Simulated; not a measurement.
## Single-point calculation, with input and output: SiClF₂

SiClF₂, multiplicity 2, computed with HF/def2-TZVP, UHF.

The geometry was optimised with wB97X-V/def2-SVP.

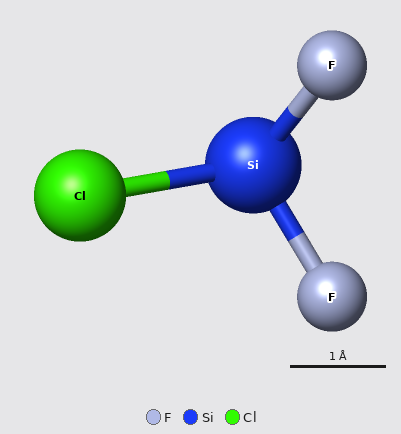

Fig. 1: The structure (ball-and-stick view, seen at an oblique angle). Bond lengths as drawn: Cl–Si 2.05 Å and F–Si 1.61 Å.

**Input**
```yaml
crystal:
  periodic: [false, false, false]
  atoms:
    - {symbol: F, position_ang: [-0.344429, -0.632267, 1.445898]}
    - {symbol: Si, position_ang: [0.114907, -0.007203, 0.030271]}
    - {symbol: F, position_ang: [-0.032860, 1.595014, 0.159730]}
    - {symbol: Cl, position_ang: [-1.172318, -0.666343, -1.422999]}
basis:
  gaussian: {orbitals: def2-TZVP}
magnetization: {spin_polarized: true, initial_magnetization: 1}
hamiltonian: {xc: hf}
```

Machine: 1 thread of Arm Neoverse V1, 24 GiB of memory available, shared host.

Launched with:
```bash
dft run job.yaml --threads 1 --pin off --max-ram 3480MiB --events-out events.jsonl --progress --plain --runs-dir runs
```

**Output**
```
Functional definition: HF
  name "HF"
  exchange = exact_x
  correlation = 0
1024 factors; their error is unknown
mean field evaluation 1: about -25781.5177 eV, gradient 2.6e1 eV
mean field evaluation 2: about -25783.3873 eV, gradient 1.8e1 eV
mean field evaluation 4: about -25784.3461 eV, gradient 8.3e-1 eV
mean field evaluation 8: about -25784.3576 eV, gradient 5.9e-2 eV
mean field evaluation 16: about -25784.7599 eV, gradient 8.1e-6 eV
mean field -25784.75993748 eV, -947.5724501645 hartree, gradient 8.1e-6 eV, S^2 0.753812; 0 other end points of the search recorded, 0 dependent functions left out
reference -25784.75993748 eV, -947.5724501645 hartree; 25, 24 occupied and 111, 112 virtual orbitals, 1024 factors
Total energy: -25784.75993748 eV, -947.5724501645 hartree
```

**Results in brief**

| quantity | value |
| --- | --- |
| outcome | converged |
| total energy | −947.572450 hartree |
| basis functions | 136 |
| ⟨S²⟩ | 0.754 |
| SCF solution under orbital rotations | stable |
| wall time | 2.9 s |
| peak memory | 0.29 GiB |
